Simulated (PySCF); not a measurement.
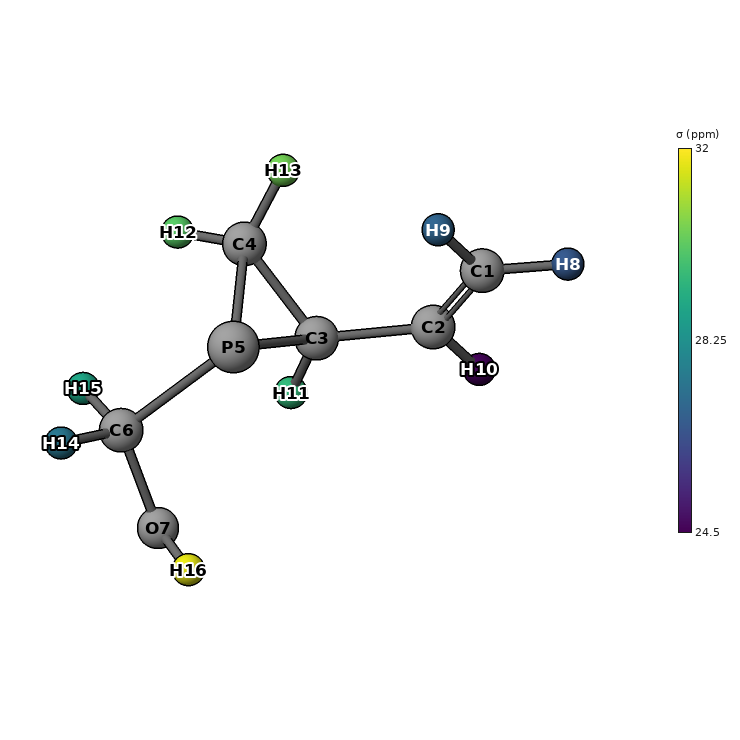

Atoms are coloured by their isotropic NMR shieldings (H only, the others grey). The geometry was computed by an optimisation with GFN2-xTB. No frequency run is at hand to confirm it as a minimum. Method: GIAO PBE0/pcSseg-1 NMR shielding, non-relativistic, gas phase (PySCF 2.14.0).

List the isotropic NMR shieldings of the H atoms.

```csv
atom,σ (ppm)
H8,26.59
H9,26.92
H10,24.62
H11,29.46
H12,30.04
H13,30.41
H14,27.44
H15,28.90
H16,31.70
```

The geometry is semi-empirical. Around P such bond lengths and angles can be off by a tenth of an ångström or more and by several degrees, and values that hang on the shape move with them.

Timing: the PBE0/pcSseg-1 NMR shielding run behind this (16 atoms in its input) took 70 s (wall time) on one thread (processor not recorded).
